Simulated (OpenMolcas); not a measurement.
## Excited-state calculation of N2H4 (part 1 of 2)

- system: N2H4, SMILES NN
- method: CASSCF/ANO-XS-VDZ, DKH2, PCM solvent heptane (OpenMolcas 26.06)

The geometry comes from this level: PBE0-D4/def2-TZVP.

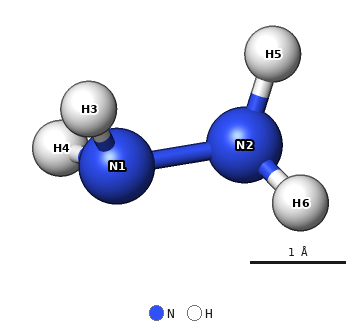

*The input geometry (ball-and-stick view, seen at a tilt; atoms are numbered from 1 in the order of the input).*

Bond lengths as drawn: H–N 1.01 Å and N–N 1.42 Å.

Input file:
```
&GATEWAY
 Coord = input.xyz
 Basis = ANO-XS-VDZ
 Group = NoSym
 RICD
 RF-Input
 PCM-Model
 Solvent=heptane
 End of RF-Input

&SEWARD
 Relativistic = R02E00

&RASSCF
 FileOrb = $CurrDir/step2.RasOrb
 Spin = 1
 Nactel = 8 0 0
 Inactive = 5
 Ras2 = 8
 CIRoot = 3 3 1
 OrbListing = Nothing
 OrbAppear = Compact
 RFRoot = 1
```

File input.xyz:
```
6

N     -0.135100    -0.701700     0.195900
N      0.447300     0.583800     0.089900
H     -1.076200    -0.737600    -0.180500
H      0.438700    -1.352200    -0.322700
H      0.103900     1.104700    -0.709700
H      0.221500     1.102900     0.927100
```

Hardware: 1 thread of Intel Xeon @ 2.50GHz (Skylake/Cascade Lake), 160 GiB of memory available, shared host.

Run as:
```bash
export MOLCAS_MEM=1860
pymolcas step3.inp > step3.log
```

What the program printed:
```
--- Start Module: gateway ---

                                              &GATEWAY

                       available to each process: 1.9 GB of memory, 1 thread

++    Symmetry information:
      ---------------------

                    Character Table for C1

                             E
                    a        1  x, y, xy, Rz, z, xz, Ry, yz, Rx, I
--

++    Basis set information:
      ----------------------

      Basis set label: N.ANO-XS...3S2P.

      Electronic valence basis set:
      ------------------
      Associated Effective Charge   7.000000 au
      Associated Actual Charge      7.000000 au
      Nuclear Model: Finite nucleus - Gaussian distribution
        Gaussian exponent, Xi/bohr**(-2):  6.28656E+08

      Shell  nPrim  nBasis  Cartesian Spherical Contaminant
         s       8       3        X
         p       4       2        X

      Basis set label: H.ANO-XS...2S.

      Electronic valence basis set:
      ------------------
      Associated Effective Charge   1.000000 au
      Associated Actual Charge      1.000000 au
      Nuclear Model: Finite nucleus - Gaussian distribution
        Gaussian exponent, Xi/bohr**(-2):  2.12482E+09

      Shell  nPrim  nBasis  Cartesian Spherical Contaminant
         s       4       2        X
--

++    Molecular structure info:
      -------------------------

                    ************************************************
                    **** Cartesian Coordinates / bohr, angstrom ****
                    ************************************************

     Center  Label                x              y              z                     x              y              z
        1      N1              -0.255302      -1.326021       0.370197             -0.135100      -0.701700       0.195900
        2      N2               0.845274       1.103222       0.169886              0.447300       0.583800       0.089900
        3      H3              -2.033723      -1.393862      -0.341096             -1.076200      -0.737600      -0.180500
        4      H4               0.829023      -2.555288      -0.609815              0.438700      -1.352200      -0.322700
        5      H5               0.196343       2.087580      -1.341139              0.103900       1.104700      -0.709700
        6      H6               0.418574       2.084179       1.751965              0.221500       1.102900       0.927100

                    ***************************************
                    *    InterNuclear Distances / bohr    *
                    ***************************************

               1 N1            2 N2            3 H3            4 H4            5 H5            6 H6
    1 N1       0.000000
    2 N2       2.674437        0.000000
    3 H3       1.916591        3.845148        0.000000
    4 H4       1.909786        3.740707        3.101038        0.000000
    5 H5       3.845169        1.916578        4.253671        4.742504        0.000000
    6 H6       3.740702        1.909796        4.742514        5.222176        3.101079        0.000000

                    *******************************************
                    *    InterNuclear Distances / angstrom    *
                    *******************************************

               1 N1            2 N2            3 H3            4 H4            5 H5            6 H6
    1 N1       0.000000
    2 N2       1.415251        0.000000
    3 H3       1.014216        2.034764        0.000000
    4 H4       1.010615        1.979497        1.640998        0.000000
    5 H5       2.034776        1.014209        2.250946        2.509625        0.000000
    6 H6       1.979494        1.010621        2.509630        2.763457        1.641020        0.000000

                    **************************************
                    *    Valence Bond Angles / degree    *
                    **************************************
                          Atom centers                 Phi
                      2 N2       1 N1       3 H3       112.72
                      2 N2       1 N1       4 H4       108.21
                      3 H3       1 N1       4 H4       108.28
                      1 N1       2 N2       5 H5       112.72
                      1 N1       2 N2       6 H6       108.21
                      5 H5       2 N2       6 H6       108.28

           ***************************************************************
           *              Valence Dihedral Angles / degree               *
           ***************************************************************
                    Atom centers                       Phi1     Phi2     Theta
           3 H3       1 N1       2 N2       5 H5        112.72   112.72   -29.88
           3 H3       1 N1       2 N2       6 H6        112.72   108.21    89.84
           4 H4       1 N1       2 N2       5 H5        108.21   112.72    89.84
           4 H4       1 N1       2 N2       6 H6        108.21   108.21  -150.44
--

            Nuclear Potential Energy             41.83371101 au

--- Stop Module: gateway /rc=_RC_ALL_IS_WELL_ ---

--- Start Module: seward ---

                                              &SEWARD

                       available to each process: 1.9 GB of memory, 1 thread

               SEWARD will generate:
                  Multipole Moment integrals up to order  2
                  Kinetic Energy integrals
                  Nuclear Attraction integrals (finite nuclei - Gaussian type)
                  One-Electron Hamiltonian integrals
                  Velocity integrals
                  Relativistic Douglas-Kroll-Hess integrals:
                    - Parametrization         : EXP
                    - DKH order of Hamiltonian: 2
                    - DKH order of Properties : 0
                         - multipole moment operators
                         - electric potential operators
                         - contact operators
                  Reaction Field integrals (PCM)
                  Orbital angular momentum around (  0.2393  -0.0904   0.2191 )
                  Velocity quadrupole around (  0.2393  -0.0904   0.2191 )
                  RI decomposed two-electron repulsion integrals stored Cholesky style
                   - acCD auxiliary basis
                   - CD Threshold:   1.00E-04

                   Integrals are discarded if absolute value <: 1.00E-14
                   Integral cutoff threshold is set to       <: 1.00E-16

            Nuclear Potential Energy             41.83371101 au

      Basis set specifications :
      Symmetry species         a
      Basis functions           26

--- Stop Module: seward /rc=_RC_ALL_IS_WELL_ ---

--- Start Module: rasscf ---

                                              &RASSCF

                       available to each process: 1.9 GB of memory, 1 thread

      Header of the ONEINT file:
      --------------------------

      OrdInt status: non-squared

      Cartesian coordinates in angstrom:
      -----------------------------------------------------
      No.  Label        X            Y            Z
      -----------------------------------------------------
       1   N1        -0.13510000  -0.70170000   0.19590000
       2   N2         0.44730000   0.58380000   0.08990000
       3   H3        -1.07620000  -0.73760000  -0.18050000
       4   H4         0.43870000  -1.35220000  -0.32270000
       5   H5         0.10390000   1.10470000  -0.70970000
       6   H6         0.22150000   1.10290000   0.92710000
      -----------------------------------------------------
      Nuclear repulsion energy =   41.83371101

++    Wave function specifications:
      -----------------------------

      Number of closed shell electrons          10
      Number of electrons in active shells       8
      Max number of holes in RAS1 space          0
      Max nr of electrons in RAS3 space          0
      Number of inactive orbitals                5
      Number of active orbitals                  8
      Number of secondary orbitals              13
      Spin quantum number                      0.0
      State symmetry                             1
--

++    Orbital specifications:
      -----------------------

      Symmetry species                           1
                                                 a
      Frozen orbitals                            0
      Inactive orbitals                          5
      Active orbitals                            8
      RAS1 orbitals                              0
      RAS2 orbitals                              8
      RAS3 orbitals                              0
      Secondary orbitals                        13
      Deleted orbitals                           0
      Number of basis functions                 26
--

++    CI expansion specifications:
      ----------------------------

      Number of CSFs                          1764
      Number of spin combinations             2485
      Number of determinants                  4900
      Number of root(s) required                 3
      Root chosen for geometry opt.              3
      CI roots used                              1     2     3
      weights                                0.333 0.333 0.333
      highest root included in the CI            3
      max. size of the explicit Hamiltonian    200
--

++    Optimization specifications:
      ----------------------------

      RASSCF algorithm: LK RI/DF
      Maximum number of macro iterations       200
      Maximum number of SX iterations          100
      Threshold for RASSCF energy            1.000E-08
      Threshold for max MO rotation          1.000E-01
      Threshold for max BLB element          1.000E-04
      Level shift parameter                  5.000E-01
      Make Quasi-Newton update

      Polarizable Continuum Model (PCM) activated
      Solvent: heptane
      Version: Dielectric
      Average area for surface element on the cavity boundary: 0.4000 angstrom^2
      Minimum radius for added spheres: 0.2000 angstrom
      Calculation type: equilibrium

      Reaction field from state:            1
--

      The MO-coefficients are taken from the file:
      step2.RasOrb
      Title: RASSCF average (pseudo-natural) orbitals

      Total molecular charge    0.00

      ************************************************************************************************************************
      *                                            Wave function control section                                             *
      ************************************************************************************************************************

                                         RASSCF iterations: Energy and convergence statistics
                                         ----------------------------------------------------
```

Time and hardware: the OpenMolcas run behind this (6 atoms in its input) took 9.9 s on one thread of Intel Xeon Platinum 8259CL (Skylake/Cascade Lake). The machine was shared with other jobs, which can slow a run.
